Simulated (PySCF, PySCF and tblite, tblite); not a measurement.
**C₄H₇F₃OSi: a path driven as rotation about a bond, and NMR exchange**

How fast is rotation about a bond in C₄H₇F₃OSi (`C=C(CC(F)(F)F)O[SiH3]`), and when do the exchanging lines merge?

Programs: PySCF 2.14.0 with density-fitted response routines of our own, and tblite 0.8.0. All values are computed, except where a source is named. Atoms count from 0 throughout.

## Step 1: The starting structure

16 atoms, charge 0, multiplicity 1; geometry from: force field or distance geometry start.

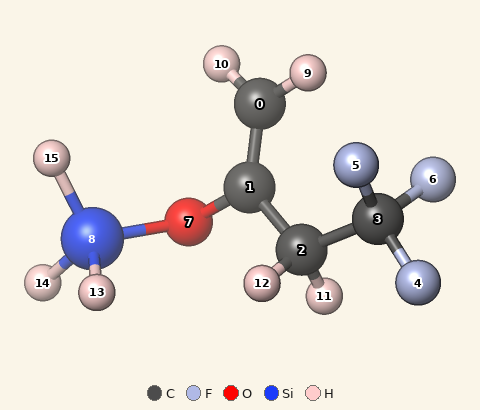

The starting geometry (carbon dark grey, fluorine light blue, oxygen red, silicon blue, hydrogen pink), atoms numbered.

## Step 2: GFN2-xTB relaxation, start minimum

The job: settings as JSON, then the geometry in Å.

```
{"job": {"xc": "GFN2-xTB", "basis": "xTB", "kind": "relax"}, "charge": 0, "multiplicity": 1}
C      0.255700    -1.698500     0.068200
C      0.287100    -0.395400    -0.284900
C     -0.895200     0.511800    -0.456500
C     -2.295100    -0.073900    -0.316600
F     -3.237500     0.866100    -0.516800
F     -2.504400    -0.569800     0.933000
F     -2.519700    -1.074500    -1.195000
O      1.518700     0.172200    -0.625200
Si     2.441900     0.937200     0.529700
H     -0.680800    -2.214600     0.310600
H      1.153000    -2.291400     0.112700
H     -0.841900     0.953000    -1.460900
H     -0.823000     1.346200     0.262400
H      1.635300     2.013500     1.163200
H      3.626000     1.556300    -0.111000
H      2.872300    -0.029300     1.575800
```

Started as:

```bash
$ OMP_NUM_THREADS=1 python ens_run.py task.json out
```

One launch serves the whole session.

What it wrote:

```text
step      E/eV     max force
  0    -875.27465    2.153
  1    -875.35346    1.292
  2    -875.39618    0.549
  3    -875.41973    0.397
  4    -875.43216    0.367
  5    -875.44244    0.338
  6    -875.45919    0.366
  7    -875.47332    0.327
  8    -875.48281    0.210
  9    -875.48874    0.189
 10    -875.49356    0.187
 11    -875.49809    0.212
 12    -875.50212    0.187
 13    -875.50506    0.120
 14    -875.50706    0.107
 15    -875.50847    0.095
 16    -875.50962    0.083
 17    -875.51070    0.077
 18    -875.51180    0.079
 19    -875.51282    0.087
 20    -875.51369    0.076
 21    -875.51445    0.060
 22    -875.51523    0.073
 23    -875.51609    0.090
 24    -875.51702    0.111
 25    -875.51801    0.102
 26    -875.51904    0.076
 27    -875.51999    0.078
 28    -875.52077    0.071
 29    -875.52138    0.056
 30    -875.52186    0.051
 31    -875.52220    0.040
 32    -875.52239    0.027
 33    -875.52250    0.023
 34    -875.52261    0.027
 35    -875.52272    0.028
 36    -875.52280    0.016
 37    -875.52284    0.012
 38    -875.52286    0.011
 39    -875.52288    0.011
 40    -875.52290    0.009
 41    -875.52291    0.008
 42    -875.52291    0.008
 43    -875.52292    0.007
 44    -875.52293    0.009
 45    -875.52294    0.010
 46    -875.52295    0.008
 47    -875.52297    0.009
 48    -875.52298    0.010
 49    -875.52299    0.010
 50    -875.52301    0.008
 51    -875.52301    0.008
 52    -875.52302    0.007
 53    -875.52303    0.008
 54    -875.52304    0.009
 55    -875.52305    0.008
 56    -875.52306    0.010
 57    -875.52307    0.012
 58    -875.52308    0.011
 59    -875.52310    0.009
 60    -875.52311    0.012
 61    -875.52312    0.013
 62    -875.52313    0.010
 63    -875.52315    0.010
 64    -875.52317    0.012
 65    -875.52319    0.015
 66    -875.52322    0.016
 67    -875.52327    0.018
 68    -875.52333    0.018
 69    -875.52337    0.018
 70    -875.52340    0.015
 71    -875.52342    0.018
 72    -875.52344    0.013
 73    -875.52347    0.015
 74    -875.52349    0.014
 75    -875.52352    0.014
 76    -875.52356    0.013
 77    -875.52359    0.014
 78    -875.52361    0.012
 79    -875.52363    0.013
 80    -875.52366    0.013
 81    -875.52371    0.018
 82    -875.52377    0.017
 83    -875.52381    0.015
 84    -875.52385    0.016
 85    -875.52389    0.016
 86    -875.52395    0.022
 87    -875.52406    0.023
 88    -875.52418    0.020
 89    -875.52427    0.027
 90    -875.52429    0.033
 91    -875.52440    0.026
 92    -875.52449    0.030
 93    -875.52463    0.032
 94    -875.52475    0.032
 95    -875.52487    0.031
 96    -875.52501    0.028
 97    -875.52516    0.022
 98    -875.52527    0.018
 99    -875.52525    0.039
100    -875.52537    0.019
101    -875.52540    0.016
102    -875.52547    0.015
103    -875.52550    0.017
104    -875.52559    0.019
105    -875.52567    0.019
106    -875.52576    0.020
107    -875.52584    0.021
108    -875.52594    0.026
109    -875.52606    0.032
110    -875.52620    0.038
111    -875.52640    0.039
112    -875.52664    0.037
113    -875.52714    0.050
114    -875.52755    0.055
115    -875.52817    0.086
116    -875.52907    0.114
117    -875.52988    0.072
118    -875.53091    0.124
119    -875.53122    0.077
120    -875.53211    0.069
121    -875.53311    0.144
122    -875.53412    0.064
123    -875.53518    0.065
124    -875.53631    0.087
125    -875.53708    0.084
126    -875.53821    0.064
127    -875.53814    0.168
128    -875.53975    0.085
129    -875.54051    0.063
130    -875.54271    0.070
131    -875.54447    0.117
132    -875.54741    0.119
133    -875.55064    0.132
134    -875.55390    0.095
135    -875.53869    0.558
136    -875.55691    0.106
137    -875.55848    0.130
138    -875.56281    0.144
139    -875.56508    0.174
140    -875.56716    0.074
141    -875.56798    0.075
142    -875.56928    0.118
143    -875.57072    0.137
144    -875.57244    0.110
145    -875.57421    0.102
146    -875.57505    0.111
147    -875.57624    0.069
148    -875.57756    0.076
149    -875.57855    0.075
150    -875.57937    0.084
151    -875.58036    0.078
152    -875.58129    0.077
153    -875.58232    0.055
154    -875.58283    0.051
155    -875.58343    0.049
156    -875.58380    0.048
157    -875.58425    0.045
158    -875.58483    0.089
159    -875.58570    0.105
160    -875.58664    0.081
161    -875.58733    0.082
162    -875.58781    0.073
163    -875.58845    0.067
164    -875.58925    0.059
165    -875.58982    0.048
166    -875.59038    0.043
167    -875.59088    0.043
168    -875.59135    0.042
169    -875.59162    0.051
170    -875.59195    0.054
171    -875.59222    0.029
172    -875.59246    0.027
173    -875.59260    0.026
174    -875.59273    0.026
175    -875.59284    0.025
176    -875.59293    0.026
177    -875.59303    0.026
178    -875.59316    0.022
179    -875.59330    0.022
180    -875.59341    0.020
181    -875.59349    0.020
182    -875.59353    0.017
183    -875.59356    0.012
184    -875.59359    0.013
185    -875.59362    0.014
186    -875.59365    0.014
187    -875.59368    0.014
188    -875.59372    0.012
189    -875.59374    0.009
190    -875.59375    0.009
191    -875.59376    0.008
192    -875.59379    0.013
193    -875.59381    0.015
194    -875.59384    0.011
195    -875.59385    0.010
196    -875.59386    0.010
197    -875.59388    0.010
198    -875.59389    0.012
199    -875.59391    0.009
200    -875.59393    0.010
201    -875.59395    0.009
202    -875.59396    0.010
203    -875.59398    0.011
204    -875.59400    0.012
205    -875.59403    0.014
206    -875.59407    0.020
207    -875.59413    0.031
208    -875.59424    0.043
209    -875.59444    0.052
210    -875.59481    0.061
211    -875.59542    0.103
212    -875.59641    0.107
213    -875.59725    0.153
214    -875.59634    0.218
215    -875.59920    0.117
216    -875.59964    0.099
217    -875.60060    0.062
218    -875.60190    0.186
219    -875.60314    0.085
220    -875.60475    0.073
221    -875.60538    0.190
222    -875.60700    0.113
223    -875.60807    0.099
224    -875.61032    0.132
225    -875.61196    0.147
226    -875.61325    0.110
227    -875.61465    0.140
228    -875.61524    0.138
229    -875.61656    0.066
230    -875.61729    0.101
231    -875.61801    0.094
232    -875.61891    0.083
233    -875.62004    0.085
234    -875.62097    0.078
235    -875.62189    0.087
236    -875.62254    0.085
237    -875.62348    0.071
238    -875.62420    0.065
239    -875.62470    0.042
240    -875.62513    0.069
241    -875.62547    0.040
242    -875.62579    0.052
243    -875.62623    0.056
244    -875.62657    0.063
245    -875.62694    0.068
246    -875.62719    0.038
247    -875.62738    0.054
248    -875.62759    0.036
249    -875.62783    0.034
250    -875.62809    0.034
251    -875.62819    0.027
252    -875.62827    0.018
253    -875.62832    0.025
254    -875.62836    0.016
255    -875.62840    0.020
256    -875.62845    0.016
257    -875.62851    0.021
258    -875.62856    0.017
259    -875.62859    0.016
260    -875.62862    0.014
261    -875.62865    0.018
262    -875.62870    0.023
263    -875.62875    0.020
264    -875.62881    0.016
265    -875.62884    0.018
266    -875.62888    0.020
267    -875.62891    0.015
268    -875.62895    0.013
269    -875.62897    0.013
270    -875.62900    0.015
271    -875.62903    0.012
272    -875.62904    0.010
273    -875.62905    0.008
274    -875.62906    0.008
275    -875.62907    0.005
276    -875.62907    0.005
277    -875.62908    0.005
278    -875.62909    0.006
279    -875.62909    0.006
280    -875.62910    0.004
281    -875.62910    0.004
282    -875.62911    0.004
283    -875.62911    0.004
284    -875.62911    0.004
285    -875.62912    0.003
286    -875.62912    0.003
287    -875.62912    0.004
288    -875.62912    0.003
289    -875.62912    0.003
```

The energy fell by 0.354 eV, and the atoms moved 1.27 Å (root mean square).

## Step 3: Relaxed scan, rotation

The job: settings as JSON, then the geometry in Å.

```
{"job": {"xc": "GFN2-xTB", "basis": "xTB", "coordinate": [["t", [0, 1, 7, 8], 0.5], ["t", [2, 1, 7, 8], 0.5]], "kind": "drive"}, "charge": 0, "multiplicity": 1}
C      0.499853    -1.609343    -0.197751
C      0.218043    -0.328922    -0.385167
C     -1.035801     0.133789    -1.097899
C     -2.162051     0.325359    -0.097819
F     -3.286906     0.760036    -0.692990
F     -1.871691     1.214832     0.857209
F     -2.486545    -0.816941     0.526705
O      0.966501     0.701532     0.039251
Si     2.284746     0.814706     0.997820
H     -0.151450    -2.380967    -0.561349
H      1.384872    -1.912235     0.330222
H     -1.368073    -0.598735    -1.833127
H     -0.854926     1.095417    -1.581251
H      2.011871     0.236135     2.312001
H      2.430068     2.260092     0.991290
H      3.413890     0.114186     0.381444
```

What it wrote:

```text
point  coordinate     E/eV
  0     96.600     -875.62126
  1    111.500     -875.60133
  2    126.500     -875.57278
  3    141.500     -875.54032
  4    156.600     -875.51541
  5    171.700     -875.50695
  6    186.900     -875.53361
  7    201.900     -875.55101
  8    216.800     -875.56131
  9    231.800     -875.57532
 10    246.700     -875.57358
 11    261.700     -875.56482
```

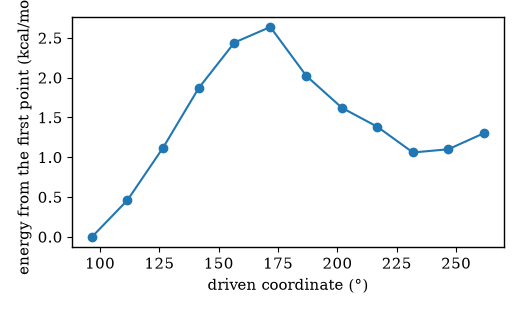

Energy along the scan.

## Step 4: Nudged elastic band, leg 1

Changed since step 3:

```diff
@@ -1,2 +1,2 @@
-{"job": {"xc": "GFN2-xTB", "basis": "xTB", "coordinate": [["t", [0, 1, 7, 8], 0.5], ["t", [2, 1, 7, 8], 0.5]], "kind": "drive"}, "charge": 0, "multiplicity": 1}
+{"job": {"xc": "GFN2-xTB", "basis": "xTB", "kind": "neb"}, "charge": 0, "multiplicity": 1}
 C      0.499853    -1.609343    -0.197751
```

What it wrote:

```text
image   E - E0 / eV
  0       0.0000
  1       0.0412
  2       0.1148
  3       0.1013
  4       0.0709
  5       0.0512
  6       0.0425
```

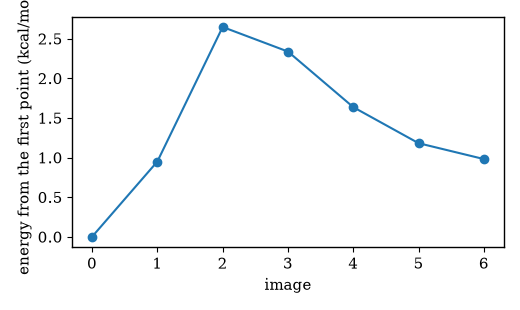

Energy along the band.

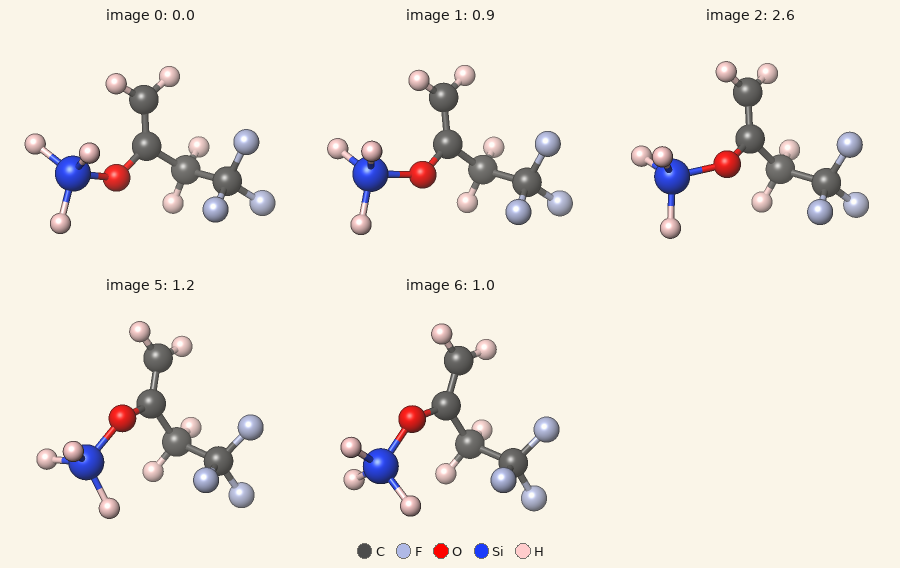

Images along the band, with energies in kcal/mol.

## Step 5: Saddle search, leg 1

The job: settings as JSON, then the geometry in Å.

```
{"job": {"xc": "GFN2-xTB", "basis": "xTB", "kind": "saddle"}, "charge": 0, "multiplicity": 1}
C      0.400866    -1.818843    -0.163666
C      0.151576    -0.520111    -0.097758
C     -0.890614     0.156721    -0.962116
C     -2.169446     0.387520    -0.176991
F     -3.157944     0.840011    -0.970734
F     -2.033492     1.286282     0.802214
F     -2.627846    -0.740487     0.382954
O      0.763025     0.327101     0.746347
Si     2.269889     0.911679     0.945164
H     -0.135123    -2.460164    -0.837860
H      1.136514    -2.269831     0.476944
H     -1.137661    -0.465657    -1.820235
H     -0.529383     1.130764    -1.297180
H      2.727225     0.469701     2.257030
H      2.104643     2.357729     0.843880
H      3.127772     0.407585    -0.127992
```

What it wrote:

```text
step      E/eV     max force
  0    -875.51434   0.0603
  1    -875.51527   0.0492
  2    -875.51505   0.1411
  3    -875.51583   0.0358
  4    -875.51636   0.0469
  5    -875.51682   0.0652
  6    -875.51791   0.0394
  7    -875.51996   0.0771
  8    -875.51884   0.0229
  9    -875.52013   0.0266
 10    -875.52143   0.0254
 11    -875.52320   0.0287
 12    -875.52488   0.0501
 13    -875.52662   0.0516
 14    -875.52810   0.0829
 15    -875.53012   0.0836
 16    -875.53193   0.0408
 17    -875.53398   0.0775
 18    -875.53289   0.0228
 19    -875.53429   0.0313
 20    -875.53570   0.0383
 21    -875.53706   0.0251
 22    -875.53885   0.0530
 23    -875.53789   0.0165
 24    -875.53900   0.0235
 25    -875.53986   0.0282
 26    -875.54050   0.0175
 27    -875.54108   0.0338
 28    -875.54127   0.0596
 29    -875.54138   0.0592
 30    -875.54080   0.0973
 31    -875.54143   0.0455
 32    -875.54101   0.0583
 33    -875.54148   0.0529
 34    -875.54045   0.1452
 35    -875.54150   0.0169
 36    -875.54157   0.0096
 37    -875.54157   0.0022
lowest wavenumbers (cm-1): -40.9 18.1 56.5 94.9 113.2 148.2
```

Point group C1; 1 imaginary mode, 41i cm⁻¹, carried by Si8, O7, H14, H15. Steps downhill from it reached both ends.

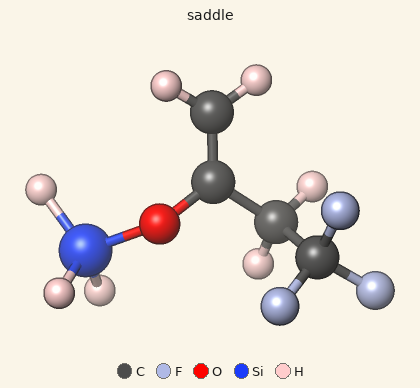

The saddle point.

## Step 6: Shieldings, start: revPBE/pcSseg-1

The job: settings as JSON, then the geometry in Å.

```
{"job": {"kind": "nmr", "xc": "revPBE", "basis": "pcSseg-1", "pop": false}, "charge": 0, "multiplicity": 1}
C      0.499853    -1.609343    -0.197751
C      0.218043    -0.328922    -0.385167
C     -1.035801     0.133789    -1.097899
C     -2.162051     0.325359    -0.097819
F     -3.286906     0.760036    -0.692990
F     -1.871691     1.214832     0.857209
F     -2.486545    -0.816941     0.526705
O      0.966501     0.701532     0.039251
Si     2.284746     0.814706     0.997820
H     -0.151450    -2.380967    -0.561349
H      1.384872    -1.912235     0.330222
H     -1.368073    -0.598735    -1.833127
H     -0.854926     1.095417    -1.581251
H      2.011871     0.236135     2.312001
H      2.430068     2.260092     0.991290
H      3.413890     0.114186     0.381444
```

What it wrote:

```text
coarse grid: 14656 points
cycle   1  E = -820.2717036579  dE =  1.241e+00  |g| = 1.138e+00  |ddm| = 3.637e+00
cycle   2  E = -819.6921518784  dE =  5.796e-01  |g| = 2.167e+00  |ddm| = 2.314e+00
cycle   3  E = -820.4860644985  dE = -7.939e-01  |g| = 2.065e-01  |ddm| = 1.745e+00
cycle   4  E = -820.4918436853  dE = -5.779e-03  |g| = 1.282e-01  |ddm| = 2.521e-01
cycle   5  E = -820.4947359807  dE = -2.892e-03  |g| = 5.551e-02  |ddm| = 1.405e-01
cycle   6  E = -820.4955011754  dE = -7.652e-04  |g| = 1.141e-02  |ddm| = 5.493e-02
cycle   7  E = -820.4955302193  dE = -2.904e-05  |g| = 3.625e-03  |ddm| = 1.034e-02
cycle   8  E = -820.4955326718  dE = -2.452e-06  |g| = 9.267e-04  |ddm| = 2.834e-03
final grid: 140384 points
cycle   9  E = -820.6080590452  dE = -6.473e-05  |g| = 1.732e-02  |ddm| = 4.023e-02
cycle  10  E = -820.6078556798  dE =  2.034e-04  |g| = 3.661e-02  |ddm| = 3.746e-02
cycle  11  E = -820.6081096385  dE = -2.540e-04  |g| = 5.313e-03  |ddm| = 2.960e-02
cycle  12  E = -820.6081166265  dE = -6.988e-06  |g| = 1.326e-03  |ddm| = 5.604e-03
cycle  13  E = -820.6081169541  dE = -3.276e-07  |g| = 3.468e-04  |ddm| = 1.132e-03
cycle  14  E = -820.6081169829  dE = -2.874e-08  |g| = 8.018e-05  |ddm| = 3.408e-04
cycle  15  E = -820.6081169842  dE = -1.349e-09  |g| = 2.053e-05  |ddm| = 8.258e-05
cycle  16  E = -820.6081169843  dE = -5.684e-11  |g| = 8.121e-06  |ddm| = 1.719e-05
converged SCF energy = -820.6081169843

GIAO shielding tensors (ppm)
atom      isotropic    diamagn.    paramagn.     s11        s22        s33       span
  0 C       90.366     257.509    -167.143      3.277    112.765    155.056    151.778
  1 C       26.058     253.493    -227.436    -77.634     57.570     98.237    175.871
  2 C      135.398     251.108    -115.710    124.255    129.495    152.445     28.190
  3 C       44.881     243.020    -198.140     43.244     44.995     46.403      3.160
  4 F      233.375     469.259    -235.884    147.172    226.798    326.155    178.983
  5 F      243.330     477.163    -233.832    164.249    244.118    321.624    157.375
  6 F      240.425     475.457    -235.032    155.395    243.529    322.352    166.957
  7 O      211.531     400.250    -188.719    126.786    205.551    302.256    175.470
  8 Si     384.481     881.700    -497.219    343.422    351.739    458.282    114.859
  9 H       27.284      32.435      -5.152     25.052     25.562     31.237      6.185
 10 H       27.463      32.955      -5.492     24.753     25.684     31.952      7.199
 11 H       28.928      30.075      -1.147     25.636     28.697     32.450      6.814
 12 H       29.012      30.326      -1.314     26.045     28.979     32.013      5.969
 13 H       26.638      30.476      -3.838     23.564     25.202     31.148      7.583
 14 H       26.823      29.913      -3.091     22.980     25.734     31.754      8.774
 15 H       26.587      29.694      -3.107     23.549     24.702     31.509      7.960
```

Wall time 36 s (1 thread of Arm Neoverse V2, shared host); peak memory 0.7 GiB.

In short: HOMO -5.93 eV, LUMO -0.73 eV; dipole 2.14 D.

## Step 7: Shieldings, saddle of leg 1: revPBE/pcSseg-1

The job: settings as JSON, then the geometry in Å.

```
{"job": {"kind": "nmr", "xc": "revPBE", "basis": "pcSseg-1", "pop": false}, "charge": 0, "multiplicity": 1}
C      0.441241    -1.859613    -0.402105
C      0.177873    -0.586859    -0.152138
C     -0.879251     0.200479    -0.895380
C     -2.122365     0.372008    -0.038940
F     -3.094119     1.017263    -0.711735
F     -1.905402     1.078390     1.073643
F     -2.646131    -0.802222     0.339383
O      0.792305     0.112509     0.820058
Si     2.191872     0.931675     0.943700
H     -0.096668    -2.408837    -1.150684
H      1.197802    -2.382672     0.153288
H     -1.176472    -0.312795    -1.809519
H     -0.505052     1.199243    -1.130841
H      2.091122     1.359782     2.326157
H      2.209412     2.032920    -0.024480
H      3.323834     0.048730     0.659592
```

What it wrote:

```text
coarse grid: 14656 points
cycle   1  E = -820.2612903136  dE =  1.247e+00  |g| = 1.148e+00  |ddm| = 3.634e+00
cycle   2  E = -819.6464003258  dE =  6.149e-01  |g| = 2.210e+00  |ddm| = 2.321e+00
cycle   3  E = -820.4804680103  dE = -8.341e-01  |g| = 2.063e-01  |ddm| = 1.775e+00
cycle   4  E = -820.4867643465  dE = -6.296e-03  |g| = 1.203e-01  |ddm| = 2.460e-01
cycle   5  E = -820.4890906939  dE = -2.326e-03  |g| = 5.400e-02  |ddm| = 1.275e-01
cycle   6  E = -820.4898024273  dE = -7.117e-04  |g| = 1.333e-02  |ddm| = 5.539e-02
cycle   7  E = -820.4898422709  dE = -3.984e-05  |g| = 3.990e-03  |ddm| = 1.149e-02
cycle   8  E = -820.4898453175  dE = -3.047e-06  |g| = 9.708e-04  |ddm| = 3.092e-03
final grid: 140384 points
cycle   9  E = -820.6043102001  dE = -6.615e-05  |g| = 1.769e-02  |ddm| = 3.989e-02
cycle  10  E = -820.6041151877  dE =  1.950e-04  |g| = 3.653e-02  |ddm| = 3.674e-02
cycle  11  E = -820.6043628030  dE = -2.476e-04  |g| = 4.964e-03  |ddm| = 2.865e-02
cycle  12  E = -820.6043688321  dE = -6.029e-06  |g| = 1.340e-03  |ddm| = 5.294e-03
cycle  13  E = -820.6043691784  dE = -3.463e-07  |g| = 3.724e-04  |ddm| = 1.228e-03
cycle  14  E = -820.6043692125  dE = -3.418e-08  |g| = 8.087e-05  |ddm| = 3.573e-04
cycle  15  E = -820.6043692139  dE = -1.341e-09  |g| = 2.064e-05  |ddm| = 8.199e-05
cycle  16  E = -820.6043692139  dE = -5.093e-11  |g| = 8.070e-06  |ddm| = 1.737e-05
converged SCF energy = -820.6043692139

GIAO shielding tensors (ppm)
atom      isotropic    diamagn.    paramagn.     s11        s22        s33       span
  0 C       82.112     254.004    -171.892    -14.603    110.821    150.117    164.719
  1 C       26.764     254.032    -227.268    -77.977     61.484     96.786    174.763
  2 C      137.278     249.995    -112.717    125.169    133.687    152.979     27.810
  3 C       45.365     243.667    -198.302     43.419     45.363     47.313      3.894
  4 F      230.922     469.906    -238.984    144.391    221.013    327.361    182.970
  5 F      240.124     476.290    -236.165    159.679    243.277    317.417    157.738
  6 F      240.316     474.150    -233.834    156.327    244.776    319.845    163.518
  7 O      223.194     401.079    -177.884    163.998    197.816    307.769    143.771
  8 Si     381.510     881.670    -500.160    334.773    353.496    456.261    121.488
  9 H       27.068      31.659      -4.591     24.149     25.764     31.290      7.141
 10 H       27.016      31.411      -4.396     23.744     25.656     31.647      7.903
 11 H       29.016      30.676      -1.660     25.590     29.023     32.436      6.846
 12 H       28.987      31.244      -2.257     25.898     29.201     31.862      5.964
 13 H       26.675      30.023      -3.348     23.316     25.144     31.565      8.249
 14 H       26.553      30.179      -3.626     22.799     25.691     31.170      8.372
 15 H       26.607      29.755      -3.148     23.195     25.188     31.439      8.244
```

It took 36 s on 1 thread of Arm Neoverse V2, shared host; peak memory 0.72 GiB.

In short: HOMO -6.07 eV, LUMO -0.86 eV; dipole 2.65 D.

[end of part 1 of 2]
